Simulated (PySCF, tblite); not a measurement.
# C3H3F3SeSi: geometry, infrared bands and NMR shifts

Aim: predict the infrared bands and NMR shifts of C3H3F3SeSi (`C#C[SiH2][Se]C(F)(F)F`).

Computed with tblite 0.8.0 and PySCF 2.14.0, with density-fitted response routines of our own, on a single molecule in the gas phase. Atoms count from 0, in the outputs and in this text.

## (1) The molecule as given

11 atoms, charge 0, multiplicity 1; geometry from: force field or distance geometry start.

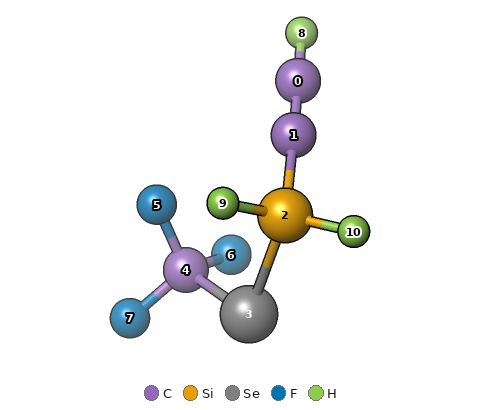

As it starts; carbon purple, silicon amber, selenium grey, fluorine blue, hydrogen green, atoms numbered.

## (2) Geometry optimisation with GFN2-xTB

Job settings and geometry (Å):

```
{"job": {"kind": "relax", "xc": "GFN2-xTB", "basis": "xTB"}, "charge": 0, "multiplicity": 1}
C      2.244500     0.955500     0.326600
C      1.592900    -0.000600    -0.028500
Si     0.626300    -1.462400    -0.522200
Se    -1.513300    -0.742900    -1.034000
C     -1.825500     0.737000     0.193300
F     -1.024600     0.615600     1.301200
F     -1.457000     1.883200    -0.487700
F     -3.142500     0.731200     0.570200
H      2.809100     1.814000     0.644400
H      0.462300    -2.344500     0.655400
H      1.233300    -2.183500    -1.644700
```

Started as:

```sh
$ OMP_NUM_THREADS=1 python probes_run.py task.json out
```

This one command runs all jobs of the session in turn.

The log of the run:

```text
step      E/eV     max force
  0    -734.63407    2.034
  1    -734.77798    1.581
  2    -734.72844    5.260
  3    -734.87690    0.533
  4    -734.88777    0.306
  5    -734.89790    0.191
  6    -734.90033    0.178
  7    -734.90594    0.186
  8    -734.90862    0.238
  9    -734.91302    0.250
 10    -734.91674    0.241
 11    -734.91902    0.111
 12    -734.91985    0.094
 13    -734.92059    0.106
 14    -734.92171    0.139
 15    -734.92289    0.125
 16    -734.92360    0.053
 17    -734.92389    0.055
 18    -734.92411    0.053
 19    -734.92446    0.071
 20    -734.92499    0.089
 21    -734.92569    0.095
 22    -734.92649    0.085
 23    -734.92742    0.082
 24    -734.92852    0.103
 25    -734.92985    0.154
 26    -734.93158    0.176
 27    -734.93390    0.142
 28    -734.93703    0.175
 29    -734.94107    0.218
 30    -734.94587    0.240
 31    -734.95041    0.254
 32    -734.95215    0.199
 33    -734.94149    0.539
 34    -734.95424    0.083
 35    -734.95452    0.054
 36    -734.95517    0.053
 37    -734.95549    0.061
 38    -734.95638    0.072
 39    -734.95699    0.058
 40    -734.95742    0.060
 41    -734.95767    0.058
 42    -734.95790    0.052
 43    -734.95811    0.040
 44    -734.95831    0.041
 45    -734.95852    0.042
 46    -734.95878    0.070
 47    -734.95903    0.045
 48    -734.95927    0.044
 49    -734.95944    0.034
 50    -734.95963    0.043
 51    -734.95982    0.057
 52    -734.96010    0.055
 53    -734.96027    0.033
 54    -734.96034    0.020
 55    -734.96037    0.017
 56    -734.96043    0.027
 57    -734.96052    0.034
 58    -734.96063    0.029
 59    -734.96069    0.019
 60    -734.96072    0.015
 61    -734.96075    0.015
 62    -734.96078    0.017
 63    -734.96082    0.016
 64    -734.96087    0.022
 65    -734.96094    0.024
 66    -734.96101    0.021
 67    -734.96109    0.024
 68    -734.96118    0.019
 69    -734.96126    0.024
 70    -734.96135    0.030
 71    -734.96143    0.031
 72    -734.96155    0.033
 73    -734.96167    0.028
 74    -734.96176    0.023
 75    -734.96181    0.012
 76    -734.96183    0.012
 77    -734.96185    0.012
 78    -734.96186    0.010
 79    -734.96189    0.010
 80    -734.96193    0.013
 81    -734.96197    0.014
 82    -734.96199    0.017
 83    -734.96202    0.020
 84    -734.96205    0.021
 85    -734.96211    0.021
 86    -734.96222    0.031
 87    -734.96235    0.035
 88    -734.96245    0.021
 89    -734.96249    0.011
 90    -734.96252    0.013
 91    -734.96254    0.020
 92    -734.96259    0.022
 93    -734.96264    0.017
 94    -734.96269    0.011
 95    -734.96271    0.014
 96    -734.96276    0.015
 97    -734.96283    0.016
 98    -734.96287    0.015
 99    -734.96289    0.012
100    -734.96291    0.013
101    -734.96293    0.013
102    -734.96298    0.022
103    -734.96307    0.028
104    -734.96319    0.027
105    -734.96328    0.037
106    -734.96329    0.093
107    -734.96333    0.014
108    -734.96334    0.013
109    -734.96335    0.011
110    -734.96337    0.011
111    -734.96338    0.003
```

Step by step: (not every step is listed) (the energy doesn't fall at every step)

```
step  energy from step 0 (eV)  largest force (eV/Å)
   0                   0.0000                2.0339
   1                  -0.1439                1.5809
   2                  -0.0944                5.2600
   3                  -0.2428                0.5331
   4                  -0.2537                0.3064
   5                  -0.2638                0.1913
   6                  -0.2663                0.1784
   7                  -0.2719                0.1861
   8                  -0.2746                0.2380
  17                  -0.2898                0.0547
  26                  -0.2975                0.1757
  35                  -0.3205                0.0539
  44                  -0.3242                0.0411
  53                  -0.3262                0.0335
  62                  -0.3267                0.0166
  71                  -0.3274                0.0313
  80                  -0.3279                0.0129
  89                  -0.3284                0.0114
  98                  -0.3288                0.0148
 106                  -0.3292                0.0931
 107                  -0.3293                0.0140
 108                  -0.3293                0.0131
 109                  -0.3293                0.0108
 110                  -0.3293                0.0109
 111                  -0.3293                0.0033
```

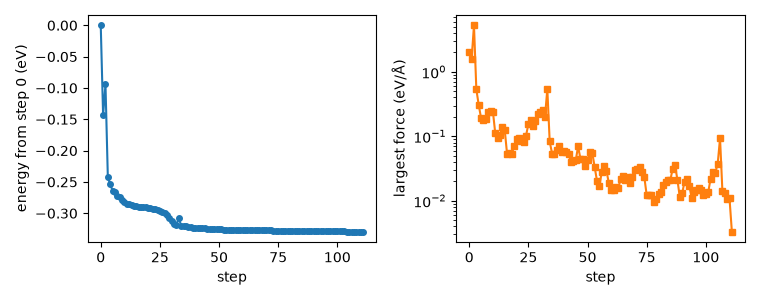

Energy and force, step by step.

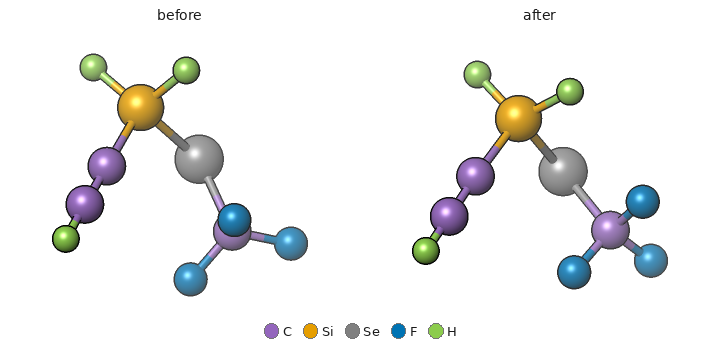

Before and after, at one scale.

Distances of close pairs at the start and the end, largest changes first:

```
   bond  before (Å)  after (Å)  change (Å)
  C4–F6       1.383      1.335      -0.048
  C4–F7       1.370      1.327      -0.043
  C4–F5       1.372      1.338      -0.034
Si2–Se3       2.315      2.339      +0.025
  C0–H8       1.076      1.052      -0.023
 C1–Si2       1.821      1.844      +0.023
 Si2–H9       1.480      1.461      -0.019
Si2–H10       1.466      1.458      -0.008
```

The end geometry stands in the next job.

## (3) Harmonic vibrations with GFN2-xTB

Job settings and geometry (Å):

```
{"job": {"kind": "ir", "xc": "GFN2-xTB", "basis": "xTB"}, "charge": 0, "multiplicity": 1}
C      2.342657     1.093115     0.086075
C      1.702341     0.092935    -0.109387
Si     0.629625    -1.375761    -0.411734
Se    -1.401547    -0.594668    -1.270489
C     -1.822260     0.557848     0.236267
F     -1.681122    -0.072671     1.408165
F     -1.037009     1.636321     0.285039
F     -3.078297     0.979098     0.158112
H      2.914774     1.959584     0.258254
H      0.318966    -2.064762     0.838749
H      1.117297    -2.208368    -1.505015
```

The log of the run:

```text
mode    cm-1     km/mol
  1      14.1      0.10
  2      46.6      0.27
  3      77.3      0.85
  4     104.7      1.53
  5     213.0      3.97
  6     242.6      0.86
  7     253.8      0.73
  8     275.0      6.50
  9     304.8     24.29
 10     335.0     62.63
 11     457.0     60.43
 12     470.5      8.96
 13     476.6     13.41
 14     554.7      4.13
 15     644.0    119.88
 16     654.3     41.89
 17     682.8     13.98
 18     689.0     43.25
 19     707.5    368.02
 20     725.5    207.35
 21    1010.8    283.82
 22    1043.3    281.18
 23    1081.9    300.71
 24    2196.3     57.43
 25    2277.9    175.67
 26    2303.7    200.04
 27    3357.1      2.96
```

Which atoms move in the most intense modes:

```
cm⁻¹  km/mol                                 atoms
 644   119.9   H9 25 %, H10 19 %, C4 12 %, F7 10 %
 708   368.0  Si2 26 %, H10 22 %, H9 19 %, C0 13 %
 726   207.3           H9 37 %, H10 34 %, Si2 19 %
1011   283.8             C4 62 %, F5 18 %, F6 13 %
1043   281.2             C4 71 %, F6 16 %, F5 12 %
1082   300.7                      C4 70 %, F7 26 %
2278   175.7                               H9 96 %
2304   200.0                              H10 96 %
```

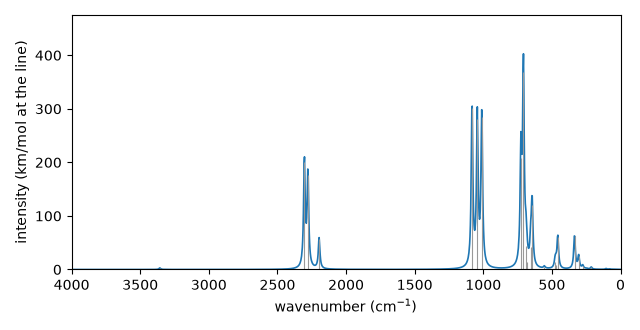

The infrared spectrum from these modes, unscaled. Lines are broadened to a width of 14 cm⁻¹ (Lorentzian).

## (4) Nuclear shieldings: PBE0/pcSseg-1

Same as in step 3 but for these lines:

```diff
@@ -1,2 +1,2 @@
-{"job": {"kind": "ir", "xc": "GFN2-xTB", "basis": "xTB"}, "charge": 0, "multiplicity": 1}
+{"job": {"kind": "nmr", "xc": "PBE0", "basis": "pcSseg-1"}, "charge": 0, "multiplicity": 1}
 C      2.342657     1.093115     0.086075
```

Method: GIAO PBE0/pcSseg-1 NMR shielding, non-relativistic, gas phase.

The log of the run:

```text
coarse grid: 52600 points
cycle   1  E = -3105.3570035912  dE =  1.356e-01  |g| = 1.130e+00  |ddm| = 3.304e+00
cycle   2  E = -3105.1868983936  dE =  1.701e-01  |g| = 1.465e+00  |ddm| = 1.348e+00
cycle   3  E = -3105.5232005705  dE = -3.363e-01  |g| = 1.857e-01  |ddm| = 8.167e-01
cycle   4  E = -3105.5280145565  dE = -4.814e-03  |g| = 5.186e-02  |ddm| = 1.434e-01
cycle   5  E = -3105.5285001046  dE = -4.855e-04  |g| = 1.152e-02  |ddm| = 5.574e-02
cycle   6  E = -3105.5285306076  dE = -3.050e-05  |g| = 4.536e-03  |ddm| = 1.369e-02
cycle   7  E = -3105.5285344862  dE = -3.879e-06  |g| = 2.311e-03  |ddm| = 4.360e-03
final grid: 109552 points
cycle   8  E = -3105.5285047963  dE =  5.345e-06  |g| = 5.088e-03  |ddm| = 5.212e-03
cycle   9  E = -3105.5284756827  dE =  2.911e-05  |g| = 1.176e-02  |ddm| = 1.101e-02
cycle  10  E = -3105.5285115328  dE = -3.585e-05  |g| = 3.686e-04  |ddm| = 7.585e-03
cycle  11  E = -3105.5285115700  dE = -3.722e-08  |g| = 4.934e-05  |ddm| = 4.081e-04
cycle  12  E = -3105.5285115704  dE = -3.588e-10  |g| = 8.338e-06  |ddm| = 3.973e-05
converged SCF energy = -3105.5285115704

GIAO shielding tensors (ppm)
atom      isotropic    diamagn.    paramagn.     s11        s22        s33       span
  0 C       76.555     259.677    -183.122     -7.553     -0.761    237.979    245.532
  1 C      102.948     261.088    -158.141      3.764     16.323    288.755    284.991
  2 Si     405.497     878.365    -472.868    371.946    413.441    431.104     59.158
  3 Se    1580.420    3000.978   -1420.559    988.320   1430.492   2322.447   1334.127
  4 C       41.850     240.695    -198.844     26.822     39.295     59.433     32.611
  5 F      208.267     475.964    -267.697    124.137    185.162    315.503    191.366
  6 F      198.925     477.384    -278.459    123.875    165.926    306.974    183.099
  7 F      215.193     468.654    -253.460    137.477    191.951    316.152    178.675
  8 H       29.341      32.645      -3.304     24.145     24.793     39.085     14.940
  9 H       26.151      27.463      -1.311     21.933     24.683     31.838      9.905
 10 H       26.670      26.651       0.020     22.592     24.476     32.943     10.351
```

Run time: 38 s. Hardware: 1 thread of Arm Neoverse V1, shared host; peak memory 0.76 GiB.

Shifts follow as δ = σ(reference) − σ, with reference shieldings (ppm) from runs at the same level and on the same kind of geometry: 1H TMS 31.72, 13C TMS 186.9, 29Si TMS 349.2, 19F CFCl3 170.9, 77Se Me2Se 1758. The references are single molecules in the gas phase, so shifts against H2O, NH3, PH3, H3PO4 or CFCl3 are not on the usual liquid scales and can be off by tens of ppm. Atoms listed in one row are averaged.

```
     atoms                            environment  σ (ppm)  δ (ppm)
        C4                             CF3 carbon     41.9    145.1
        C0                 terminal alkyne carbon     76.6    110.4
        C1                          alkyne carbon    102.9     84.0
   H9, H10  hydrogen on a silicon bonded to C, Se    26.41     5.31
        H8   hydrogen on a terminal alkyne carbon    29.34     2.38
       Si2           silicon bonded to C, Se, 2 H    405.5    -56.3
       Se3               selenium bonded to C, Si     1580      178
F5, F6, F7                fluorine of a CF3 group    207.5    -36.5
```

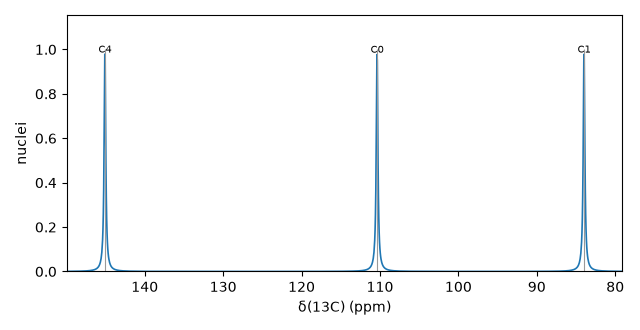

13C lines at the computed shifts, without couplings. Lines are broadened to a width of 0.24 ppm (Lorentzian).

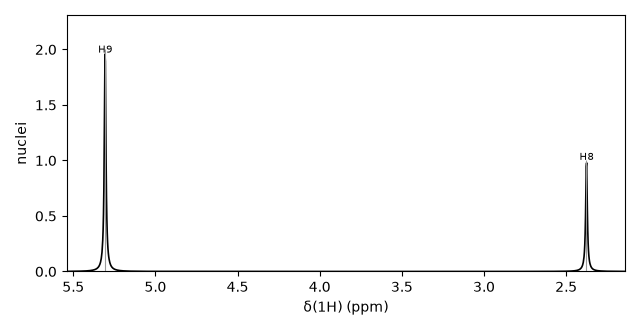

1H lines at the computed shifts, without couplings. Lines are broadened to a width of 0.01 ppm (Lorentzian).

The run also stored atomic charges by several schemes (e):

```
     atoms  Mulliken    IAO  Hirshfeld  ESP fit
        C0     -0.15  -0.15      -0.06    -0.37
        C1     -0.19  -0.34      -0.17    -0.06
       Si2      0.71   0.67       0.33     0.24
       Se3     -0.33  -0.08      -0.06    -0.12
        C4      0.71   0.67       0.23     0.14
F5, F6, F7     -0.25  -0.27      -0.09    -0.06
```

Mulliken charges:

```
atom  value (e)
  C0      -0.15
  C1      -0.19
 Si2       0.71
 Se3      -0.33
  C4       0.71
  F5      -0.25
  F6      -0.24
  F7      -0.24
  H8       0.07
  H9      -0.03
 H10      -0.05
```

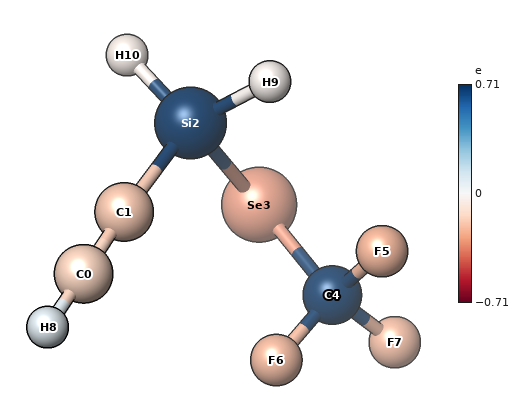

Mulliken charges, as colours on the atoms.

Mayer bond orders: C0–C1 2.54, C1–Si2 0.94, Si2–Se3 0.85, Se3–C4 1.00, C4–F5 0.98, C4–F6 1.01, C4–F7 1.02.

The fields below are evaluated on a grid from the run's orbitals.

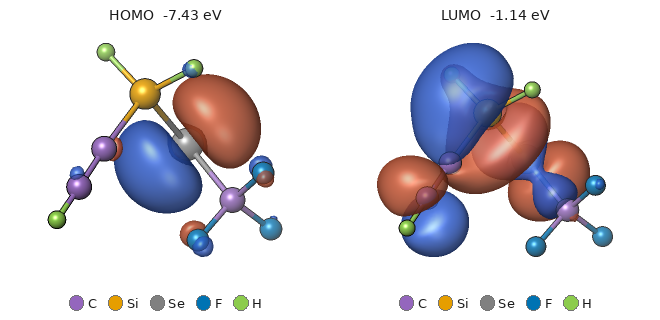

Frontier orbitals at PBE0/pcSseg-1; each surface holds 70 % of the orbital's density, blue and red mark the sign.

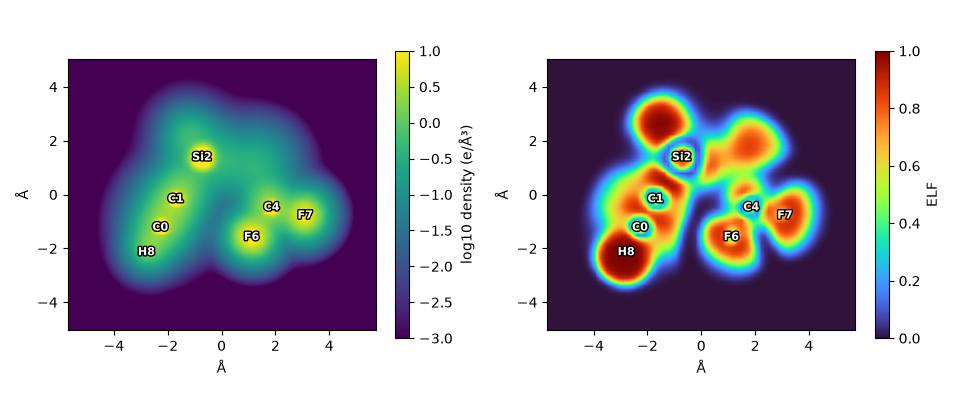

Density (left) and ELF (right) in a plane through or near 7 of the atoms.

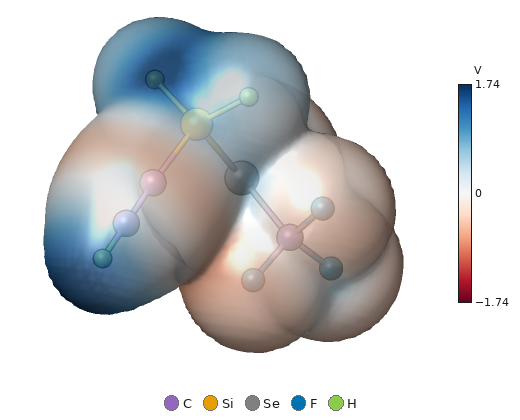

The potential that a unit positive charge feels on the 0.002 e/bohr³ surface, from -0.69 V near F6 to 1.74 V near H8.

## (5) What came out

| quantity | value |
| --- | --- |
| strongest single infrared mode (GFN2-xTB) | 708 cm⁻¹, 368 km/mol |
| zero-point energy (GFN2-xTB) | 30.3 kcal/mol |
| 13C shifts against TMS (PBE0/pcSseg-1) | 145.1, 110.4, 84.0 ppm |
| 1H shifts against TMS (PBE0/pcSseg-1, means over atoms taken as alike) | 5.31, 2.38 ppm |
| 29Si shifts against TMS (PBE0/pcSseg-1) | -56.3 ppm |
| 77Se shifts against Me2Se (PBE0/pcSseg-1) | 178 ppm |
| 19F shifts against CFCl3 (PBE0/pcSseg-1, means over atoms taken as alike) | -36.5 ppm |
| surface potential, least and greatest | -0.69 V and 1.74 V |

In words: Relaxing lowered the energy by 0.329 eV in 111 steps; the close pair that moved most is C4–F6, from 1.383 to 1.335 Å. All 27 modes are real, so the xTB geometry is a minimum. The strongest single mode, at 708 cm⁻¹, is carried by Si2, H10, H9, C0. GFN2-xTB is a fitted tight-binding method: band positions and strengths are rough. Its intensities can rank the bands wrongly. At PBE0/pcSseg-1: The largest span, 1334 ppm, is at Se3, where the paramagnetic term is -1421 ppm. By nearest atom (PBE0/pcSseg-1), the HOMO sits on Se3 83 % and the LUMO on Se3 22 %; Si2 21 %. Spin-orbit coupling is left out, which matters for shieldings and couplings at and beside the heavy atoms.
